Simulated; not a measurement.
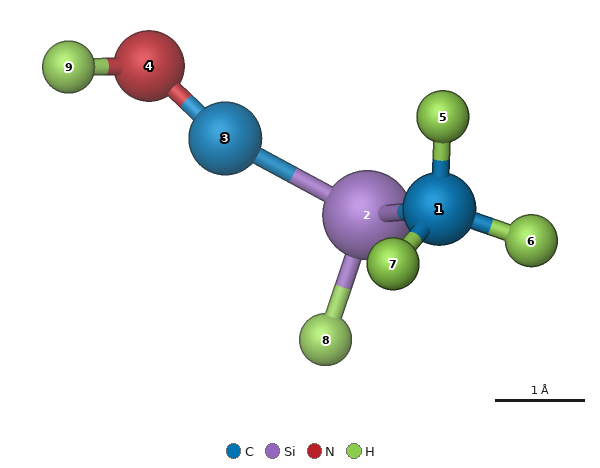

Figure 1. The structure as given in the input (ball-and-stick view, seen at a tilt; atoms are numbered from 1 in the order of the input).

C2H5NSi: nudged elastic band

The run: nudged elastic band of C2H5NSi. Method and program: UKS B3LYP/cc-pVDZ.

It belongs to a series of runs on one base structure; here: band between the two ends. Figures and captions count atoms from 1; the log counts them from 0 in places.

### Output
```
Engine: dft, x86_64-unknown-linux-gnu
Functional definition: B3LYP
  parameter a0 = 0.2
  parameter ax = 0.72
  parameter ac = 0.81
  exchange = (1 - a0 - ax)*slater_x + ax*b88_x + a0*exact_x
  correlation = (1 - ac)*vwn_rpa_c + ac*lyp_c
923 factors; integrals over basis functions are off by at most 3.2e-4 eV
mean field evaluation 1: about -11513.5204 eV, gradient 4.1e1 eV
mean field evaluation 2: about -11501.2600 eV, gradient 6.1e1 eV
mean field evaluation 4: about -11521.5874 eV, gradient 3.9e0 eV
mean field evaluation 8: about -11521.6910 eV, gradient 1.8e-1 eV
mean field evaluation 16: about -11521.6913 eV, gradient 1.9e-5 eV
mean field -11521.69125661 eV, -423.4143439974 hartree, gradient 1.9e-5 eV, S^2 0.000000; 1 other end points of the search recorded, 0 dependent functions left out
the calculation of the forces begins
reference -11521.69149867 eV, -423.4143528931 hartree; 19, 19 occupied and 66, 66 virtual orbitals, 923 factors
923 factors; integrals over basis functions are off by at most 5.8e-4 eV
mean field evaluation 32: about -11520.1822 eV, gradient 1.2e-2 eV
mean field -11520.27782806 eV, -423.3624014564 hartree, gradient 1.2e-5 eV, S^2 0.438688; 4 other end points of the search recorded, 0 dependent functions left out
[... from here on the field's lines of each further geometry are left out, up to the last ...]
NEB iter   1: max|band force component| = 8.929e0 eV/Å  barrier→ = 3.7442 eV  barrier← = 2.3308 eV  Δτ_max = 0.2000 Å  (538 SCF iters)
NEB iter   2: max|band force component| = 2.096e0 eV/Å  barrier→ = 3.0449 eV  barrier← = 1.6315 eV  Δτ_max = 0.1986 Å  (219 SCF iters)
NEB iter   3: max|band force component| = 1.538e0 eV/Å  barrier→ = 2.8954 eV  barrier← = 1.4820 eV  Δτ_max = 0.1927 Å  (202 SCF iters)
NEB iter   4: max|band force component| = 1.530e0 eV/Å  barrier→ = 2.9347 eV  barrier← = 1.5213 eV  Δτ_max = 0.1999 Å  (225 SCF iters)
NEB iter   5: max|band force component| = 1.255e0 eV/Å  barrier→ = 2.9233 eV  barrier← = 1.5099 eV  Δτ_max = 0.1548 Å  (206 SCF iters)
NEB iter   6: max|band force component| = 5.426e-1 eV/Å  barrier→ = 2.8546 eV  barrier← = 1.4412 eV  Δτ_max = 0.0873 Å  (186 SCF iters)
NEB iter   7: max|band force component| = 5.161e-1 eV/Å  barrier→ = 2.8669 eV  barrier← = 1.4535 eV  CI = image 3  Δτ_max = 0.0423 Å  (205 SCF iters)
NEB iter   8: max|band force component| = 2.133e-1 eV/Å  barrier→ = 2.8767 eV  barrier← = 1.4632 eV  CI = image 3  Δτ_max = 0.0713 Å  (185 SCF iters)
NEB iter   9: max|band force component| = 2.895e-1 eV/Å  barrier→ = 2.8759 eV  barrier← = 1.4624 eV  CI = image 3  Δτ_max = 0.0355 Å  (194 SCF iters)
NEB iter  10: max|band force component| = 1.469e-1 eV/Å  barrier→ = 2.8702 eV  barrier← = 1.4568 eV  CI = image 3  Δτ_max = 0.0232 Å  (185 SCF iters)
NEB iter  11: max|band force component| = 8.698e-2 eV/Å  barrier→ = 2.8679 eV  barrier← = 1.4545 eV  CI = image 3  Δτ_max = 0.0224 Å  (187 SCF iters)
NEB iter  12: max|band force component| = 1.005e-1 eV/Å  barrier→ = 2.8673 eV  barrier← = 1.4538 eV  CI = image 3  Δτ_max = 0.0112 Å  (179 SCF iters)
the calculation of the forces begins
reference -11520.15960417 eV, -423.3580568087 hartree; 19, 19 occupied and 66, 66 virtual orbitals, 923 factors
923 factors; integrals over basis functions are off by at most 8.8e-4 eV
mean field evaluation 800: about -11510.2356 eV, gradient 4.1e1 eV
mean field evaluation 832: about -11518.8241 eV, gradient 2.4e-2 eV
mean field -11518.82406896 eV, -423.3089767950 hartree, gradient 1.6e-5 eV, S^2 0.541356; 6 other end points of the search recorded, 0 dependent functions left out
the calculation of the forces begins
reference -11518.82432069 eV, -423.3089860459 hartree; 19, 19 occupied and 66, 66 virtual orbitals, 923 factors
NEB iter  13: max|band force component| = 3.681e-2 eV/Å  barrier→ = 2.8672 eV  barrier← = 1.4538 eV  CI = image 3  Δτ_max = 0.0000 Å  (508 SCF iters)
```

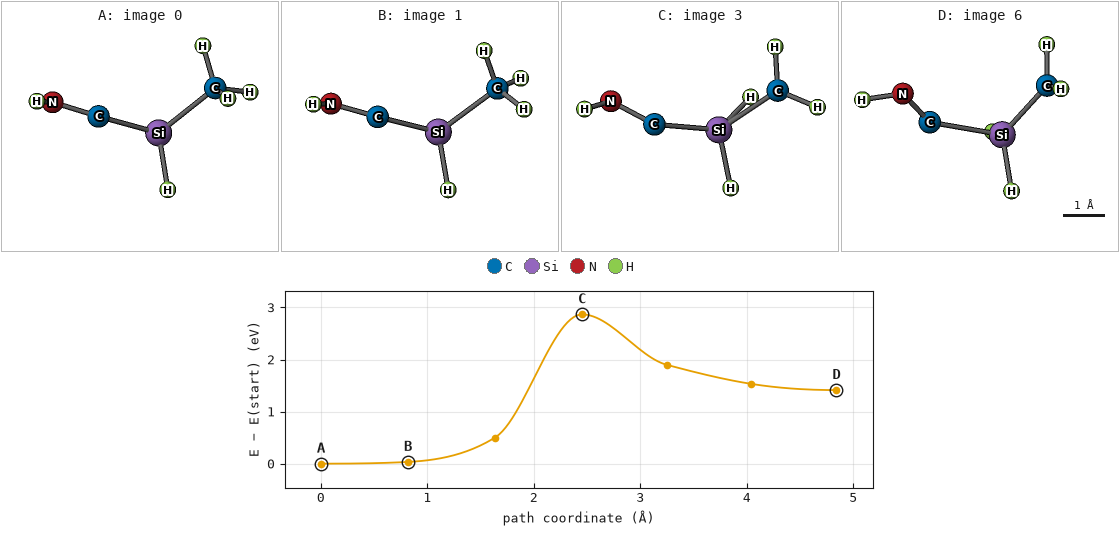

Figure 2. Images of the last band (counted from 0; ball-and-stick, seen at a tilt) above the energy along the path; the line is a cubic interpolation that uses the forces. The highest image is number 3, 2.867 eV above the start and 1.454 eV above the end (the climbing image); the end lies 1.413 eV above the start. The path is 4.84 Å long. The band converged in 13 iterations.

```
Total energy: -11518.82432069 eV, -423.3089860459 hartree
Atom 0 at    -1.152506     1.148258    -0.429165 Å, force    -0.002047     0.010197     0.003530 eV/Å
Atom 1 at     0.055231    -0.218779    -0.637538 Å, force     0.014357     0.004102    -0.001706 eV/Å
Atom 2 at     1.248924    -0.655451     0.753196 Å, force    -0.005686    -0.006808    -0.004455 eV/Å
Atom 3 at     1.378319    -1.448854     1.686786 Å, force     0.009408     0.008181    -0.000812 eV/Å
Atom 4 at    -1.905413     1.074071     0.362392 Å, force    -0.002722    -0.002394    -0.001870 eV/Å
Atom 5 at    -1.467890    -0.465840    -1.017155 Å, force    -0.013074    -0.005766     0.000655 eV/Å
Atom 6 at    -1.265823     1.994250    -1.118352 Å, force     0.002017    -0.002462     0.000839 eV/Å
Atom 7 at     0.881650    -0.069236    -1.867510 Å, force     0.002108    -0.001062    -0.000249 eV/Å
Atom 8 at     2.227500    -1.358418     2.267347 Å, force    -0.004362    -0.003988     0.004069 eV/Å
Dipole moment:     0.105993     0.128457     0.097485 e Å
this run last wrote the band of iteration 13 to [file]
```

### The last band as extended XYZ (Å, eV, eV/Å)
```
9
Properties=species:S:1:pos:R:3:forces:R:3 image=0 energy=-11521.69126
C    -1.2559    0.7238   -0.5519    0.0039   0.0037  -0.0080
Si    0.0117   -0.6975   -0.7974   -0.0037   0.0065  -0.0111
C     1.0370   -0.7732    0.7099   -0.0004  -0.0013   0.0086
N     1.5499   -1.2548    1.7002    0.0116  -0.0070  -0.0055
H    -1.8024    0.5911    0.3951    0.0002  -0.0019   0.0083
H    -1.9951    0.6789   -1.3684    0.0018   0.0006  -0.0026
H    -0.7896    1.7209   -0.5619   -0.0016  -0.0019   0.0019
H     1.0482   -0.2793   -1.8090   -0.0061  -0.0050   0.0007
H     2.1963   -0.7099    2.2834   -0.0056   0.0063   0.0078
9
Properties=species:S:1:pos:R:3:forces:R:3 image=1 energy=-11521.65755
C    -1.2865    0.7404   -0.5826   -0.0063  -0.0215  -0.0019
Si    0.1209   -0.5427   -0.7795   -0.0206  -0.0498  -0.0374
C     1.0676   -0.7664    0.7497   -0.0154  -0.0212  -0.0095
N     1.5416   -1.3947    1.6817    0.0104   0.0274  -0.0084
H    -1.6032    0.8497    0.4661    0.0315  -0.0341   0.0141
H    -2.1534    0.3738   -1.1543   -0.0544   0.0575  -0.0115
H    -1.0081    1.7307   -0.9763    0.0403  -0.0129   0.0332
H     1.1545   -0.0620   -1.7574    0.0310   0.0098   0.0196
H     2.1666   -0.9287    2.3526   -0.0166   0.0448   0.0019
9
Properties=species:S:1:pos:R:3:forces:R:3 image=2 energy=-11521.19019
C    -1.2806    0.8603   -0.5563   -0.2490  -0.5323  -0.2061
Si    0.2281   -0.2508   -0.6064    0.3312  -0.0437   0.0408
C     1.1981   -0.6974    0.8007   -0.1015  -0.1018   0.0884
N     1.4871   -1.4874    1.7027    0.2078  -0.1043  -0.0153
H    -1.7859    1.0315    0.4041    0.2123  -0.0982   0.1014
H    -1.8467    0.0469   -1.0759   -0.7004   0.9848  -0.1345
H    -1.2440    1.7981   -1.1424    0.0383  -0.3391   0.0102
H     0.9937   -0.0849   -1.8658    0.2274   0.0338   0.0073
H     2.2501   -1.2163    2.3395    0.0339   0.2009   0.1077
9
Properties=species:S:1:pos:R:3:forces:R:3 image=3 energy=-11518.82407
C    -1.1525    1.1483   -0.4292   -0.0020   0.0102   0.0035
Si    0.0552   -0.2188   -0.6375    0.0144   0.0041  -0.0017
C     1.2489   -0.6555    0.7532   -0.0057  -0.0068  -0.0045
N     1.3783   -1.4489    1.6868    0.0094   0.0082  -0.0008
H    -1.9054    1.0741    0.3624   -0.0027  -0.0024  -0.0019
H    -1.4679   -0.4658   -1.0172   -0.0131  -0.0058   0.0007
H    -1.2658    1.9943   -1.1184    0.0020  -0.0025   0.0008
H     0.8817   -0.0692   -1.8675    0.0021  -0.0011  -0.0002
H     2.2275   -1.3584    2.2673   -0.0044  -0.0040   0.0041
9
Properties=species:S:1:pos:R:3:forces:R:3 image=4 energy=-11519.79226
C    -1.1002    1.3221   -0.3412    0.0440   0.1474   0.0697
Si   -0.0583   -0.1602   -0.6885   -0.1009   0.0469  -0.0428
C     1.1753   -0.6022    0.7083   -0.0642   0.0614  -0.0360
N     1.2919   -1.4479    1.6037   -0.0699   0.0288  -0.0558
H    -1.9010    1.2145    0.4001    0.0038   0.1301   0.0238
H    -1.1985   -1.0866   -0.9867    0.2393  -0.5818   0.0357
H    -1.1797    2.1826   -1.0103    0.0706   0.1516   0.0687
H     0.8282   -0.0144   -1.8811   -0.0499   0.0253  -0.0137
H     2.1422   -1.4078    2.1956   -0.0729  -0.0096  -0.0496
9
Properties=species:S:1:pos:R:3:forces:R:3 image=5 energy=-11520.15935
C    -1.1574    1.2903   -0.3809   -0.0398  -0.0087  -0.0111
Si   -0.1593   -0.1504   -0.8021   -0.0479  -0.0170  -0.0548
C     1.1267   -0.8136    0.5387   -0.0601  -0.1216  -0.0836
N     1.2375   -1.0215    1.7347    0.0111   0.2339   0.0618
H    -1.9021    1.2386    0.4211   -0.0088   0.0103  -0.0035
H    -1.0109   -1.3683   -0.9399    0.1122  -0.1548   0.0178
H    -0.9135    2.2995   -0.7267    0.1237   0.0607   0.1334
H     0.7328    0.0415   -1.9805   -0.0358   0.0354  -0.0364
H     2.0462   -1.5160    2.1355   -0.0545  -0.0382  -0.0236
9
Properties=species:S:1:pos:R:3:forces:R:3 image=6 energy=-11520.27783
C    -1.0994    1.2426   -0.3357   -0.0018   0.0035   0.0020
Si   -0.2465   -0.2303   -0.9018    0.0003   0.0002  -0.0005
C     0.9257   -0.8978    0.5231    0.0025  -0.0005   0.0069
N     1.3068   -0.6999    1.6616   -0.0012  -0.0004  -0.0035
H    -1.9422    1.1567    0.3605    0.0021   0.0001  -0.0014
H    -1.1041   -1.4272   -1.1455    0.0000  -0.0008  -0.0003
H    -0.5670    2.1998   -0.2817   -0.0012  -0.0022  -0.0001
H     0.7376   -0.0302   -2.0058    0.0003  -0.0002  -0.0009
H     1.9891   -1.3138    2.1252   -0.0011   0.0003  -0.0022
```

This output came from the following input.

### Input
```yaml
crystal:
  periodic: [false, false, false]
  atoms:
    - { symbol: C, position_ang: [-1.255914, 0.723829, -0.551942] }
    - { symbol: Si, position_ang: [0.01168, -0.697485, -0.797358] }
    - { symbol: C, position_ang: [1.03695, -0.773172, 0.709898] }
    - { symbol: "N", position_ang: [1.549904, -1.254814, 1.700239] }
    - { symbol: H, position_ang: [-1.802399, 0.591083, 0.39507] }
    - { symbol: H, position_ang: [-1.995147, 0.678857, -1.368363] }
    - { symbol: H, position_ang: [-0.789625, 1.720876, -0.561938] }
    - { symbol: H, position_ang: [1.048247, -0.279305, -1.808982] }
    - { symbol: H, position_ang: [2.196296, -0.709868, 2.283377] }
magnetization:
  spin_polarized: true
basis:
  gaussian: { orbitals: cc-pVDZ }
hamiltonian:
  xc: b3lyp
neb:
  order_check: false
  images: 5
  f_tol: 0.05
  max_iterations: 60
  final_atoms:
    - { symbol: C, position_ang: [-1.09941348, 1.24263921, -0.33574527] }
    - { symbol: Si, position_ang: [-0.24646967, -0.23031703, -0.90176824] }
    - { symbol: C, position_ang: [0.92565807, -0.89781631, 0.52311864] }
    - { symbol: "N", position_ang: [1.30683983, -0.69992651, 1.66159158] }
    - { symbol: H, position_ang: [-1.94221956, 1.15673874, 0.36052521] }
    - { symbol: H, position_ang: [-1.10406426, -1.4271593, -1.14551538] }
    - { symbol: H, position_ang: [-0.5670439, 2.19979824, -0.281667] }
    - { symbol: H, position_ang: [0.73759756, -0.03017566, -2.00578337] }
    - { symbol: H, position_ang: [1.9891074, -1.31378039, 2.12524483] }
  initial_path:
    images:
      - { positions_ang: [[-1.255914, 0.723829, -0.551942], [0.01168, -0.697485, -0.797358], [1.03695, -0.773172, 0.709898], [1.549904, -1.254814, 1.700239], [-1.802399, 0.591083, 0.39507], [-1.995147, 0.678857, -1.368363], [-0.789625, 1.720876, -0.561938], [1.048247, -0.279305, -1.808982], [2.196296, -0.709868, 2.283377]] }
      - { positions_ang: [[-1.26837593, 0.82155503, -0.54674165], [0.03436488, -0.55734109, -0.7601292], [1.06041032, -0.70154403, 0.71843839], [1.49753607, -1.29692441, 1.67061453], [-1.78215947, 0.72943944, 0.41407331], [-1.84238417, 0.2698675, -1.31449922], [-0.82884665, 1.81978654, -0.61395043], [0.96452594, -0.2359613, -1.85575946], [2.164921, -0.84887667, 2.28795473]] }
      - { positions_ang: [[-1.28083786, 0.91928106, -0.5415413], [0.05704976, -0.41719718, -0.7229004], [1.08387065, -0.62991607, 0.72697878], [1.44516814, -1.33903482, 1.64099006], [-1.76191993, 0.86779588, 0.43307662], [-1.68962135, -0.139122, -1.26063545], [-0.86806829, 1.91869707, -0.66596285], [0.88080488, -0.1926176, -1.90253692], [2.133546, -0.98788534, 2.29253245]] }
      - { positions_ang: [[-1.29329979, 1.01700709, -0.53634095], [0.07973464, -0.27705327, -0.6856716], [1.10733097, -0.5582881, 0.73551917], [1.39280021, -1.38114522, 1.61136559], [-1.7416804, 1.00615232, 0.45207993], [-1.53685852, -0.54811151, -1.20677167], [-0.90728994, 2.01760761, -0.71797528], [0.79708383, -0.1492739, -1.94931438], [2.102171, -1.12689401, 2.29711018]] }
      - { positions_ang: [[-1.22867102, 1.0922178, -0.46947572], [-0.02900013, -0.26147452, -0.75770381], [1.04677333, -0.67146417, 0.66471899], [1.36414675, -1.15407232, 1.62810759], [-1.80852678, 1.05634779, 0.42156169], [-1.39259377, -0.84112744, -1.18635291], [-0.79387459, 2.07833782, -0.57253919], [0.77725507, -0.10957449, -1.96813737], [2.06448313, -1.18918947, 2.23982173]] }
      - { positions_ang: [[-1.16404225, 1.16742851, -0.4026105], [-0.1377349, -0.24589577, -0.82973603], [0.9862157, -0.78464024, 0.59391881], [1.33549329, -0.92699941, 1.64484958], [-1.87537317, 1.10654326, 0.39104345], [-1.24832901, -1.13414337, -1.16593414], [-0.68045924, 2.13906803, -0.42710309], [0.75742632, -0.06987508, -1.98696037], [2.02679526, -1.25148493, 2.18253328]] }
      - { positions_ang: [[-1.09941348, 1.24263921, -0.33574527], [-0.24646967, -0.23031703, -0.90176824], [0.92565807, -0.89781631, 0.52311864], [1.30683983, -0.69992651, 1.66159158], [-1.94221956, 1.15673874, 0.36052521], [-1.10406426, -1.4271593, -1.14551538], [-0.5670439, 2.19979824, -0.281667], [0.73759756, -0.03017566, -2.00578337], [1.9891074, -1.31378039, 2.12524483]] }
```

Launched with:
```bash
dft run input.yaml --threads 2 --pin off --max-ram 3072MiB --backend cpu --events-out ev --progress --plain --runs-dir out
```

### Results in brief

| quantity | value |
| --- | --- |
| outcome | converged |
| highest image above the start | 2.867 eV |
| highest image above the end | 1.454 eV |
| hardware | 2 threads of Intel Xeon (Granite Rapids), 16 GiB of memory available, shared host |
| wall time | 2.1 min (CPU time 4.1 min) |
| peak memory | 0.26 GiB |

### Remarks

⟨S²⟩ is 0.54 against 0.00 for a pure state: the solution is spin-contaminated. Whether the highest image is a saddle point, and of what order, was not checked.
